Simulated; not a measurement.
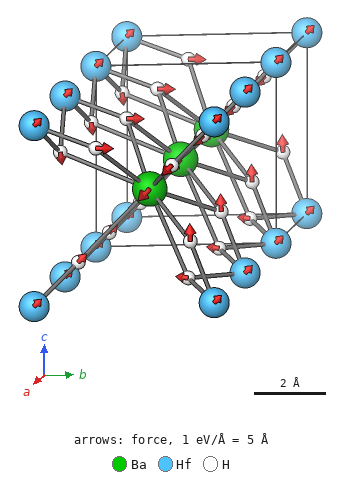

Starting geometry of solid BaHfH6 (a generated structure, set up in Amm2) with the computed forces as red arrows. A ball-and-stick model of the cell of the calculation, repeated 3 × 1 × 1 with one cell outlined, seen slightly off an axis.

Computed with an electronic-structure code, DFT PBE, scalar-relativistic, plane waves, PAW. (plane-wave cutoff 420 eV; k-point mesh 8 × 6 × 6; occupations gaussian; smearing width 0.02 eV; no spin polarisation; cell relaxed at fixed volume; force threshold 0.01 eV/Å; at most 30 steps)

**Is this structure relaxed? If not, where do the atoms go?**

It isn't relaxed: the largest force vector, on H atoms, is 0.11 eV/Å. The final displacements follow the starting forces only in part (cosine between the two patterns 0.78). After 3 accepted moves (6 points after the start) the energy has fallen by 10.6 meV per cell of the calculation. The largest force component goes from 0.11 to 0.0045 eV/Å. The pressure goes from 1.97 to 0.80 GPa. The line search rejected the trial steps at points 1, 3 of the run. At 1 point the geometry stayed and the basis and grid were re-selected for the new cell (energy shift of 0.1 meV per cell of the calculation at most each time). The largest move relative to the cell is that of the Ba atom, 0.056 Å along [0 −1 −1]. Largest moves by element: Ba 0.056 Å, H 0.039 Å, Hf 0.008 Å. The drawn cell changes at constant volume: a 3.353 → 3.370 Å (+0.5 %), b = c 5.311 → 5.293 Å (−0.3 %), α 84.7° → 86.1°. Some distances before and after: Ba–H 3.112 → 2.973 Å, Ba–H 2.548 → 2.579 Å, H–Hf 1.889 → 1.906 Å, Hf–Hf 3.353 → 3.370 Å. The space group stays Amm2 (No. 38). The run took 39 s on 4 threads of Arm Neoverse V1 (shared host), peak memory 0.47 GiB.
